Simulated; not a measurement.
CdGePt₂Se₄ (I-42m, No. 121): coordinates from a relaxation (final pressure about 5.5 GPa) with the program, DFT, PAW plane waves, r2scan; the starting structure was generated, so it need not be a known form of this composition.

```yaml
crystal:
  lattice:
    - [5.76587, 0.00000, 0.00000]
    - [0.00000, 5.76587, 0.00000]
    - [0.00000, 0.00000, 11.08727]
  atoms:
    - { symbol: Ge, position: [0.50000, 0.50000, 0.00000] }
    - { symbol: Pt, position: [0.00000, 0.50000, 0.75000] }
    - { symbol: Pt, position: [0.50000, 0.00000, 0.75000] }
    - { symbol: Se, position: [0.76522, 0.76522, 0.63281] }
    - { symbol: Se, position: [0.26522, 0.73478, 0.86719] }
    - { symbol: Se, position: [0.23478, 0.23478, 0.63281] }
    - { symbol: Se, position: [0.73478, 0.26522, 0.86719] }
    - { symbol: Cd, position: [0.00000, 0.00000, 0.00000] }
    - { symbol: Ge, position: [0.00000, 0.00000, 0.50000] }
    - { symbol: Pt, position: [0.50000, 0.00000, 0.25000] }
    - { symbol: Pt, position: [0.00000, 0.50000, 0.25000] }
    - { symbol: Se, position: [0.26522, 0.26522, 0.13281] }
    - { symbol: Se, position: [0.76522, 0.23478, 0.36719] }
    - { symbol: Se, position: [0.73478, 0.73478, 0.13281] }
    - { symbol: Se, position: [0.23478, 0.76522, 0.36719] }
    - { symbol: Cd, position: [0.50000, 0.50000, 0.50000] }
```

What will a HAADF-like image along [101] show? The image is simulated as a sum over atoms of Z^1.8, blurred by a 0.53 Å probe (no channelling). Shot noise was added.

Answer. The projected structure repeats with a cell of 2.88 × 5.12 Å, 90°; columns of different content but nearly equal brightness can make the image look more symmetric. The brightest columns hold 1 Pt per repeat; in falling brightness follow 1 Cd (about 40 %), 1 Se (about 20 %), 1 Ge (about 20 %). Brightness is counted from the darkest point of the image. The shortest distance between visible columns is 1.04 Å in projection (between Se columns). Along the beam the structure repeats every 12.50 Å (by the cell; the image doesn't show it).

| column | atoms along the beam per repeat | peak brightness |
| --- | --- | --- |
| Pt | 1 Pt | 100 % |
| Cd | 1 Cd | 40 % |
| Se | 1 Se | 20 % |
| Ge | 1 Ge | 20 % |

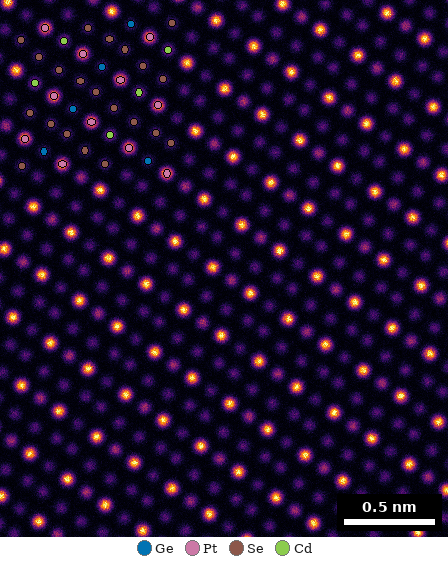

The simulated image, with the columns of the model marked in one corner.

Time and hardware: the run behind this (8 atoms in its input) took 3.3 min of wall time on 2 threads of Arm Neoverse V1. The command was `dft run input.yaml --threads 2 --pin off --max-ram 3584MiB --backend cpu --events-out ev --progress --plain --runs-dir out`. The host was shared with other jobs. The program was a development build.
